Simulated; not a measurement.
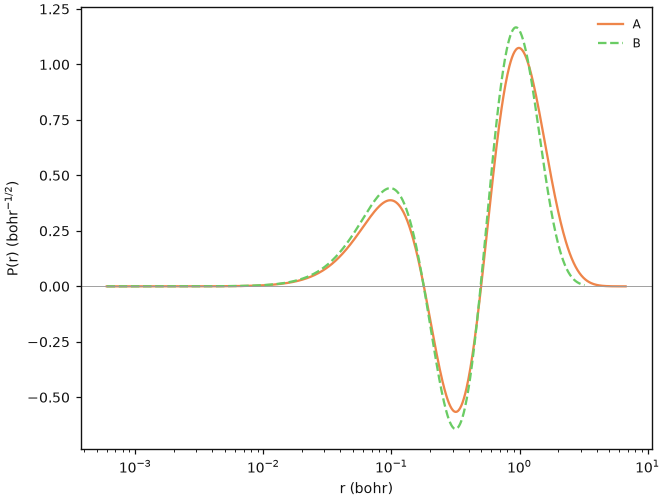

Two charge states of polonium were computed: Po¹²⁺ in [Xe] 4f14 5d4 (high spin); Po⁵⁺ in [Xe] 4f14 5d10 6s1 (high spin). Theory: non-relativistic Kohn-Sham, LB94 model potential, spin-polarised, spherical densities, point nucleus (computed with the in-house radial solver).

The plot shows P(r) = r R(r) of the 5d up orbital in both runs.

Assign A and B.

Answer. A is Po⁵⁺ in [Xe] 4f14 5d10 6s1 (high spin) (⟨r⟩ = 1.13 bohr, eigenvalue −98.7 eV); B is Po¹²⁺ in [Xe] 4f14 5d4 (high spin) (⟨r⟩ = 1.01 bohr, eigenvalue −237.9 eV). Fewer electrons screen less, so the orbital shrinks.

Cost: of two timed runs behind this, the shorter took 0.18 s of wall time and the longer 0.2 s, on one thread (processor not recorded).
